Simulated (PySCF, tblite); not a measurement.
# C₄H₅F₃GeO: geometry, infrared bands and NMR shifts

Wanted: the infrared bands and NMR shifts of C₄H₅F₃GeO (`O=C/[C]([GeH3])=C/C(F)(F)F`), by calculation.

The runs use tblite 0.8.0 and PySCF 2.14.0, with density-fitted response routines of our own; the level of theory stands in each step. All values are computed, except where a source is named. Atoms count from 0, in the outputs and in this text.

## 1. Starting geometry

14 atoms, charge 0, multiplicity 1; geometry from: force field or distance geometry start.

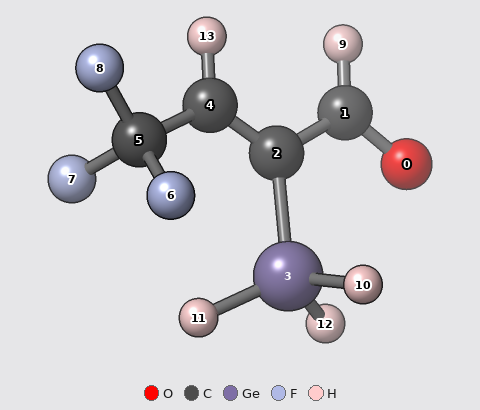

As it starts; oxygen red, carbon dark grey, germanium purple, fluorine light blue, hydrogen pink, atoms numbered; sticks join atoms by distance.

## 2. Optimising the geometry with GFN2-xTB

What the job is given:

```
{"job": {"kind": "relax", "xc": "GFN2-xTB", "basis": "xTB"}, "charge": 0, "multiplicity": 1}
O     -2.719300     0.930100    -0.510300
C     -1.596200     1.412700    -0.193500
C     -0.494600     0.440500    -0.056100
Ge    -0.854600    -1.411900    -0.394800
C      0.698300     0.845000     0.279400
C      1.860900    -0.053600     0.420500
F      1.909300    -1.016400    -0.540100
F      1.905200    -0.593300     1.701500
F      3.005300     0.712300     0.314200
H     -1.477100     2.468700    -0.012000
H     -0.988000    -1.613900    -1.924600
H      0.190500    -2.347700     0.263700
H     -2.297600    -1.666000     0.187000
H      0.857300     1.892900     0.443000
```

Command:

```bash
OMP_NUM_THREADS=1 python probes_run.py task.json out
```

The driver reads the jobs from task.json and runs them one after another.

What it wrote:

```text
step      E/eV     max force
  0    -849.88399    4.669
  1    -850.09829    5.221
  2    -850.30617    0.727
  3    -850.37532    0.588
  4    -850.42400    0.629
  5    -850.43880    0.383
  6    -850.45160    0.341
  7    -850.46177    0.250
  8    -850.46760    0.238
  9    -850.47238    0.207
 10    -850.47610    0.252
 11    -850.48043    0.241
 12    -850.48450    0.179
 13    -850.48706    0.131
 14    -850.48837    0.116
 15    -850.48954    0.097
 16    -850.49097    0.110
 17    -850.49241    0.095
 18    -850.49367    0.089
 19    -850.49480    0.084
 20    -850.49599    0.113
 21    -850.49713    0.100
 22    -850.49799    0.073
 23    -850.49864    0.067
 24    -850.49939    0.089
 25    -850.50037    0.125
 26    -850.50148    0.113
 27    -850.50243    0.086
 28    -850.50319    0.086
 29    -850.50398    0.088
 30    -850.50487    0.120
 31    -850.50567    0.105
 32    -850.50628    0.068
 33    -850.50684    0.089
 34    -850.50756    0.095
 35    -850.50846    0.094
 36    -850.50928    0.085
 37    -850.50978    0.058
 38    -850.51010    0.052
 39    -850.51039    0.038
 40    -850.51065    0.038
 41    -850.51085    0.035
 42    -850.51100    0.032
 43    -850.51109    0.023
 44    -850.51116    0.020
 45    -850.51120    0.019
 46    -850.51125    0.018
 47    -850.51131    0.024
 48    -850.51137    0.016
 49    -850.51140    0.016
 50    -850.51142    0.013
 51    -850.51146    0.024
 52    -850.51152    0.031
 53    -850.51158    0.024
 54    -850.51161    0.011
 55    -850.51163    0.012
 56    -850.51165    0.014
 57    -850.51169    0.026
 58    -850.51176    0.033
 59    -850.51184    0.031
 60    -850.51191    0.023
 61    -850.51197    0.020
 62    -850.51203    0.021
 63    -850.51210    0.029
 64    -850.51217    0.030
 65    -850.51223    0.024
 66    -850.51230    0.022
 67    -850.51239    0.027
 68    -850.51248    0.035
 69    -850.51257    0.033
 70    -850.51261    0.022
 71    -850.51264    0.013
 72    -850.51266    0.015
 73    -850.51269    0.016
 74    -850.51272    0.021
 75    -850.51277    0.029
 76    -850.51286    0.034
 77    -850.51296    0.031
 78    -850.51303    0.021
 79    -850.51306    0.013
 80    -850.51309    0.012
 81    -850.51311    0.018
 82    -850.51314    0.016
 83    -850.51317    0.019
 84    -850.51318    0.010
 85    -850.51319    0.011
 86    -850.51321    0.012
 87    -850.51322    0.018
 88    -850.51325    0.023
 89    -850.51327    0.023
 90    -850.51331    0.019
 91    -850.51335    0.016
 92    -850.51339    0.016
 93    -850.51341    0.010
```

Along the way: (not every step is listed)

| step | energy from step 0 (eV) | largest force (eV/Å) |
| --- | --- | --- |
| 0 | 0.0000 | 4.6687 |
| 1 | -0.2143 | 5.2206 |
| 2 | -0.4222 | 0.7272 |
| 3 | -0.4913 | 0.5882 |
| 4 | -0.5400 | 0.6290 |
| 5 | -0.5548 | 0.3829 |
| 6 | -0.5676 | 0.3409 |
| 7 | -0.5778 | 0.2495 |
| 8 | -0.5836 | 0.2381 |
| 16 | -0.6070 | 0.1101 |
| 24 | -0.6154 | 0.0889 |
| 32 | -0.6223 | 0.0677 |
| 40 | -0.6267 | 0.0381 |
| 48 | -0.6274 | 0.0156 |
| 56 | -0.6277 | 0.0142 |
| 64 | -0.6282 | 0.0305 |
| 72 | -0.6287 | 0.0145 |
| 80 | -0.6291 | 0.0124 |
| 88 | -0.6293 | 0.0229 |
| 89 | -0.6293 | 0.0228 |
| 90 | -0.6293 | 0.0189 |
| 91 | -0.6294 | 0.0158 |
| 92 | -0.6294 | 0.0156 |
| 93 | -0.6294 | 0.0101 |

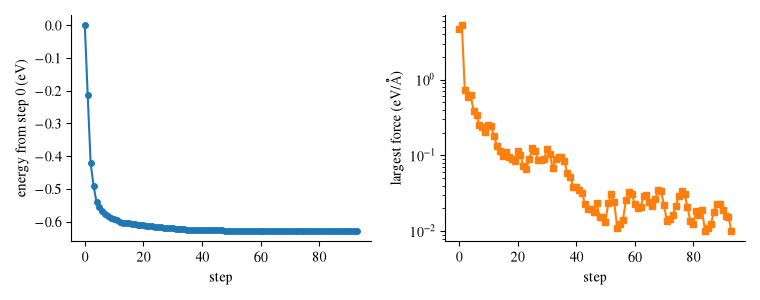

Energy and largest force along the relaxation.

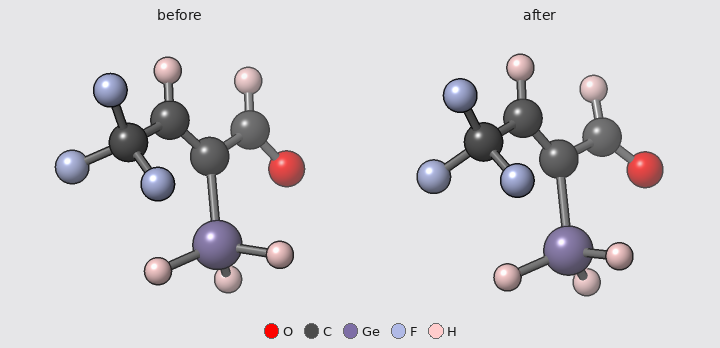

Before and after, at one scale.

Distances of close pairs at the start and the end, largest changes first:

| bond | before (Å) | after (Å) | change (Å) |
| --- | --- | --- | --- |
| Ge3–H12 | 1.576 | 1.486 | -0.091 |
| Ge3–H11 | 1.550 | 1.487 | -0.063 |
| Ge3–H10 | 1.549 | 1.487 | -0.062 |
| O0–C1 | 1.263 | 1.202 | -0.061 |
| C2–Ge3 | 1.917 | 1.977 | +0.060 |
| C5–F8 | 1.381 | 1.334 | -0.047 |
| C5–F7 | 1.391 | 1.345 | -0.045 |
| C1–H9 | 1.078 | 1.106 | +0.028 |

The final coordinates are the input of the step that follows.

## 3. Vibrational analysis with GFN2-xTB

What the job is given:

```
{"job": {"kind": "ir", "xc": "GFN2-xTB", "basis": "xTB"}, "charge": 0, "multiplicity": 1}
O     -2.648818     0.945992    -0.698749
C     -1.645500     1.335891    -0.164812
C     -0.491974     0.449738     0.026710
Ge    -0.917441    -1.449016    -0.322971
C      0.715877     0.945842     0.275589
C      1.880379     0.015334     0.356747
F      1.881228    -0.863477    -0.668056
F      1.856353    -0.731080     1.475751
F      3.058873     0.640566     0.333326
H     -1.535199     2.378250     0.186913
H     -0.715384    -1.672700    -1.779090
H     -0.040284    -2.336452     0.485542
H     -2.337711    -1.655565     0.061219
H      0.938924     1.996204     0.409716
```

What it wrote:

```text
mode    cm-1     km/mol
  1      55.3      0.58
  2      70.7      9.27
  3      97.6      4.01
  4     129.6      7.51
  5     150.0      4.79
  6     200.2     11.89
  7     235.6      1.25
  8     290.0      1.11
  9     352.1      5.69
 10     389.1      4.00
 11     454.4      2.31
 12     485.3     29.44
 13     502.6     18.91
 14     561.9     49.98
 15     576.5     74.99
 16     609.0     32.59
 17     683.0     16.98
 18     758.3    230.65
 19     784.6     23.53
 20     827.9     87.92
 21     848.7     43.44
 22     869.5     68.75
 23     923.7      1.19
 24    1019.8    312.93
 25    1055.1    224.70
 26    1138.1     96.36
 27    1176.5    206.79
 28    1243.5     90.95
 29    1336.0     33.13
 30    1665.1     18.88
 31    1745.4    202.95
 32    2060.6     63.58
 33    2136.8    346.10
 34    2144.1    313.75
 35    2781.6    127.13
 36    3050.6      8.34
```

Which atoms move in the most intense modes:

| cm⁻¹ | km/mol | atoms |
| --- | --- | --- |
| 758 | 230.7 | H11 34 %, H10 33 %, H12 25 % |
| 1020 | 312.9 | C5 71 %, F7 12 %, F6 10 % |
| 1055 | 224.7 | C5 50 %, F8 16 % |
| 1176 | 206.8 | C5 49 %, H13 30 % |
| 1745 | 202.9 | C1 57 %, O0 41 % |
| 2137 | 346.1 | H10 50 %, H11 47 % |
| 2144 | 313.8 | H12 73 %, H11 18 % |
| 2782 | 127.1 | H9 94 % |

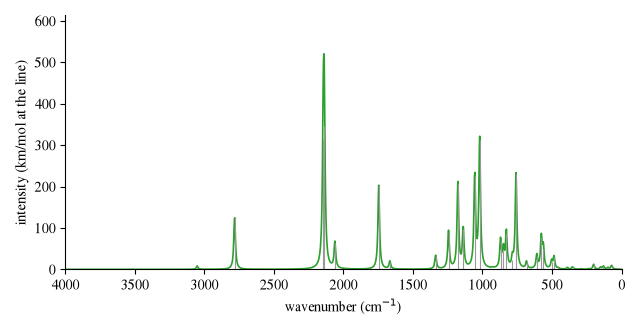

The infrared spectrum from these modes, unscaled. Lines are broadened to a width of 14 cm⁻¹ (Lorentzian).

## 4. Nuclear shieldings: PBE0/pcSseg-1

The job, as its differences from that of step 3:

```diff
@@ -1,2 +1,2 @@
-{"job": {"kind": "ir", "xc": "GFN2-xTB", "basis": "xTB"}, "charge": 0, "multiplicity": 1}
+{"job": {"kind": "nmr", "xc": "PBE0", "basis": "pcSseg-1"}, "charge": 0, "multiplicity": 1}
 O     -2.648818     0.945992    -0.698749
```

With the program's defaults for keys left out, this is: GIAO PBE0/pcSseg-1 NMR shielding, non-relativistic, gas phase.

What it wrote:

```text
coarse grid: 61576 points
cycle   1  E = -2605.8130018877  dE =  8.869e-01  |g| = 1.396e+00  |ddm| = 3.607e+00
cycle   2  E = -2605.1240150790  dE =  6.890e-01  |g| = 2.325e+00  |ddm| = 3.272e+00
cycle   3  E = -2606.0299994857  dE = -9.060e-01  |g| = 5.139e-01  |ddm| = 2.907e+00
cycle   4  E = -2606.0786133343  dE = -4.861e-02  |g| = 1.145e-01  |ddm| = 5.245e-01
cycle   5  E = -2606.0805931003  dE = -1.980e-03  |g| = 3.346e-02  |ddm| = 9.763e-02
cycle   6  E = -2606.0807419411  dE = -1.488e-04  |g| = 1.092e-02  |ddm| = 2.503e-02
cycle   7  E = -2606.0807605718  dE = -1.863e-05  |g| = 3.084e-03  |ddm| = 9.312e-03
cycle   8  E = -2606.0807627986  dE = -2.227e-06  |g| = 1.241e-03  |ddm| = 3.787e-03
final grid: 130752 points
cycle   9  E = -2606.0807979028  dE =  7.895e-07  |g| = 2.417e-03  |ddm| = 3.619e-03
cycle  10  E = -2606.0807942831  dE =  3.620e-06  |g| = 4.856e-03  |ddm| = 5.853e-03
cycle  11  E = -2606.0807991209  dE = -4.838e-06  |g| = 2.785e-04  |ddm| = 3.968e-03
cycle  12  E = -2606.0807991355  dE = -1.460e-08  |g| = 4.629e-05  |ddm| = 2.394e-04
cycle  13  E = -2606.0807991360  dE = -5.784e-10  |g| = 1.625e-05  |ddm| = 6.224e-05
converged SCF energy = -2606.0807991360

GIAO shielding tensors (ppm)
atom      isotropic    diamagn.    paramagn.     s11        s22        s33       span
  0 O     -396.312     398.511    -794.823  -1080.186   -451.713    342.964   1423.150
  1 C      -12.228     245.208    -257.436   -100.133    -24.550     87.999    188.133
  2 C       22.798     265.550    -242.752    -84.725      9.474    143.646    228.372
  3 Ge    1576.322    2755.852   -1179.530   1508.777   1583.107   1637.082    128.306
  4 C       35.618     254.945    -219.327    -81.942     51.923    136.872    218.814
  5 C       53.738     242.646    -188.908     45.307     52.596     63.310     18.003
  6 F      230.599     477.681    -247.082    157.262    222.950    311.585    154.323
  7 F      236.233     475.095    -238.862    167.194    220.227    321.279    154.085
  8 F      256.386     470.080    -213.693    184.127    245.228    339.804    155.677
  9 H       21.600      27.855      -6.255     19.923     20.502     24.374      4.452
 10 H       27.690      29.429      -1.738     21.154     23.025     38.892     17.738
 11 H       27.619      29.571      -1.952     19.815     25.278     37.764     17.949
 12 H       27.591      29.524      -1.933     20.395     22.826     39.552     19.157
 13 H       24.581      31.632      -7.052     22.900     23.713     27.129      4.229
```

Run time: 50 s. Hardware: 1 thread of Arm Neoverse V1, shared host; peak memory 1 GiB.

Shifts follow as δ = σ(reference) − σ, with reference shieldings (ppm) from runs at the same level and on the same kind of geometry: ¹H TMS 31.72, ¹³C TMS 186.9, ¹⁹F CFCl3 170.9, ¹⁷O H2O 336.1, ⁷³Ge GeMe4 1331. The references are single molecules in the gas phase, so shifts against H2O, NH3, PH3, H3PO4 or CFCl3 are not on the usual liquid scales and can be off by tens of ppm. Atoms listed in one row are averaged.

| atoms | environment | σ (ppm) | δ (ppm) |
| --- | --- | --- | --- |
| C1 | aldehyde carbonyl carbon | -12.2 | 199.2 |
| C2 | α carbon of a C=C–C=O unit | 22.8 | 164.1 |
| C4 | β carbon of a C=C–C=O unit | 35.6 | 151.3 |
| C5 | CF3 carbon | 53.7 | 133.2 |
| H9 | hydrogen on an aldehyde carbonyl carbon | 21.60 | 10.12 |
| H13 | hydrogen on a β carbon of a C=C–C=O unit | 24.58 | 7.14 |
| H10, H11, H12 | hydrogen on a germanium bonded to C | 27.63 | 4.08 |
| O0 | aldehyde oxygen | -396.3 | 732.4 |
| Ge3 | germanium bonded to C, 3 H | 1576 | -245 |
| F6, F7, F8 | fluorine of a CF3 group | 241.1 | -70.1 |

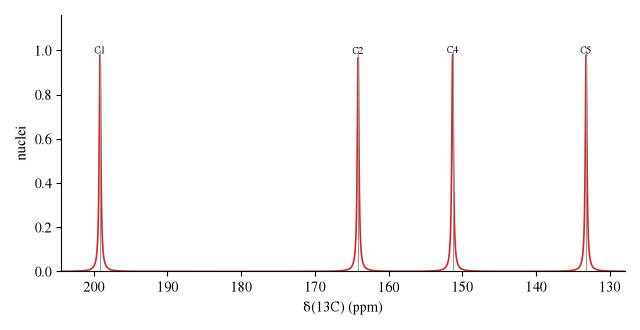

¹³C lines at the computed shifts, without couplings. Lines are broadened to a width of 0.26 ppm (Lorentzian).

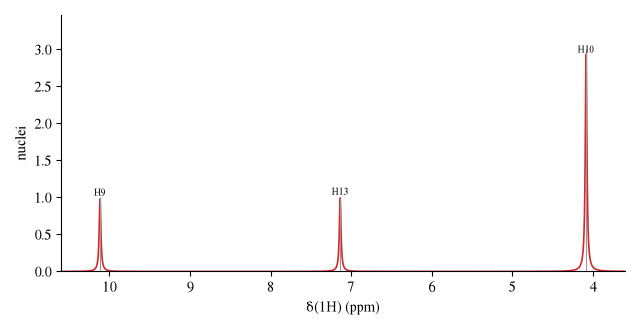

¹H lines at the computed shifts, without couplings. Lines are broadened to a width of 0.02 ppm (Lorentzian).

The run also stored atomic charges by several schemes (e):

| atoms | Mulliken | IAO | Hirshfeld | ESP fit |
| --- | --- | --- | --- | --- |
| O0 | -0.34 | -0.37 | -0.19 | -0.43 |
| C1 | 0.35 | 0.26 | 0.12 | 0.47 |
| C2 | -0.55 | -0.24 | -0.08 | -0.08 |
| Ge3 | 0.40 | 0.49 | 0.28 | 0.24 |
| C4 | -0.12 | -0.17 | -0.06 | -0.39 |
| C5 | 0.83 | 0.80 | 0.26 | 0.75 |
| F6, F7, F8 | -0.27 | -0.27 | -0.08 | -0.22 |

Hirshfeld charges:

O0 -0.19; C1 0.12; C2 -0.08; Ge3 0.28; C4 -0.06; C5 0.26; F6 -0.07; F7 -0.09; F8 -0.09; H9 0.05; H10 -0.06; H11 -0.07; H12 -0.07; H13 0.06

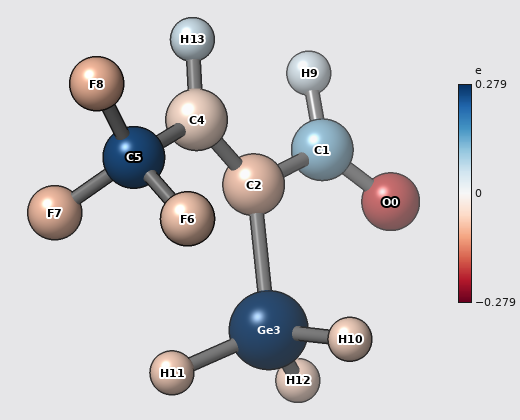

Hirshfeld charges, as colours on the atoms.

Mayer bond orders: O0–C1 1.98, C1–C2 1.00, C2–Ge3 0.74, C2–C4 1.73, C4–C5 1.04, C5–F6 0.97, C5–F7 0.99, C5–F8 1.00.

Orbitals, density, ELF and potential are computed afterwards from the orbital file.

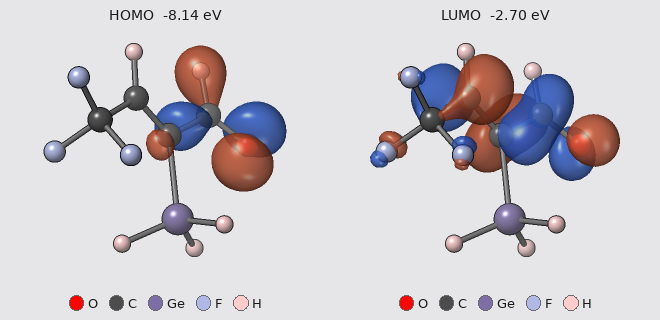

PBE0/pcSseg-1 orbitals near the gap, drawn at the value that encloses 70 % of each; the two colours are the two signs.

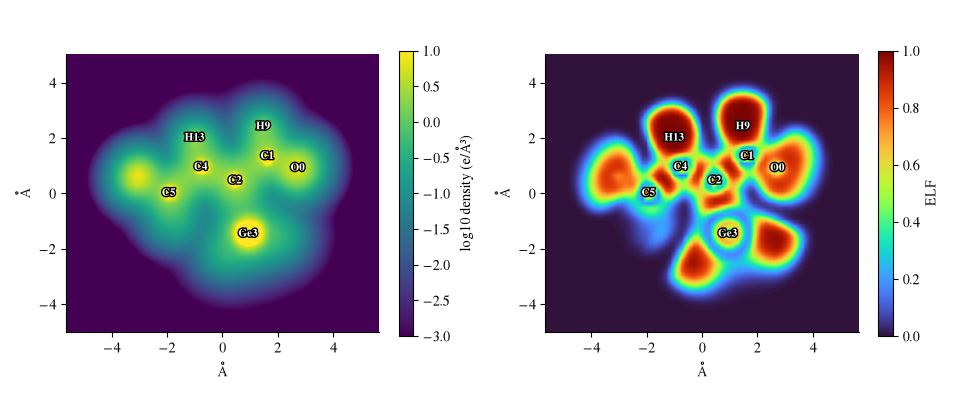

Density (left) and ELF (right) in a plane through or near 8 of the atoms.

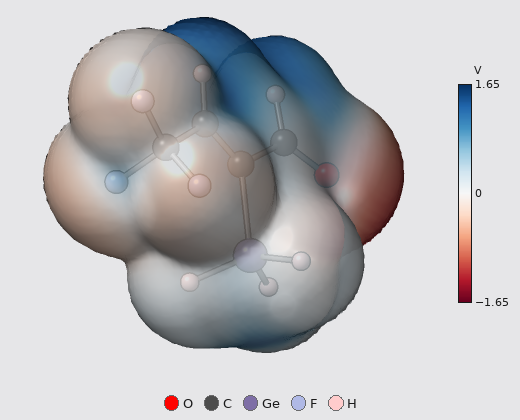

The potential that a unit positive charge feels on the 0.002 e/bohr³ surface, from -1.29 V near O0 to 1.65 V near H13.

## 5. Results

| quantity | value |
| --- | --- |
| strongest single infrared mode (GFN2-xTB) | 2137 cm⁻¹, 346 km/mol |
| zero-point energy (GFN2-xTB) | 47.8 kcal/mol |
| ¹³C shifts against TMS (PBE0/pcSseg-1) | 199.2, 164.1, 151.3, 133.2 ppm |
| ¹H shifts against TMS (PBE0/pcSseg-1, means over atoms taken as alike) | 10.12, 7.14, 4.08 ppm |
| ¹⁷O shifts against H2O (PBE0/pcSseg-1) | 732.4 ppm |
| ⁷³Ge shifts against GeMe4 (PBE0/pcSseg-1) | -245 ppm |
| ¹⁹F shifts against CFCl3 (PBE0/pcSseg-1, means over atoms taken as alike) | -70.1 ppm |
| surface potential, least and greatest | -1.29 V and 1.65 V |

The optimisation took 93 steps and gained 0.629 eV; among the close pairs (by a distance rule), Ge3–H12 changed most, from 1.576 to 1.486 Å. No mode is imaginary among the 36: a minimum at this level. The strongest single mode, at 2137 cm⁻¹, moves mainly H10 and H11. GFN2-xTB is a fitted tight-binding method: band positions and strengths are rough. Its intensities can rank the bands wrongly. C1 (aldehyde carbonyl carbon) lies farthest downfield among carbon, at 199.2 ppm; the double bond to the heteroatom, with no lone-pair donor beside it, deshields it most. H9 (hydrogen on an aldehyde carbonyl carbon) lies farthest downfield among hydrogen, at 10.12 ppm; the formyl region, downfield of aromatic protons. At PBE0/pcSseg-1: The widest tensor belongs to O0: span 1423 ppm, with a paramagnetic part of -795 ppm. By nearest atom (PBE0/pcSseg-1), the HOMO sits on O0 61 %; H9 14 % and the LUMO on C4 26 %; O0 19 %. Spin-orbit coupling is left out, which matters for shieldings and couplings at and beside the heavy atoms.
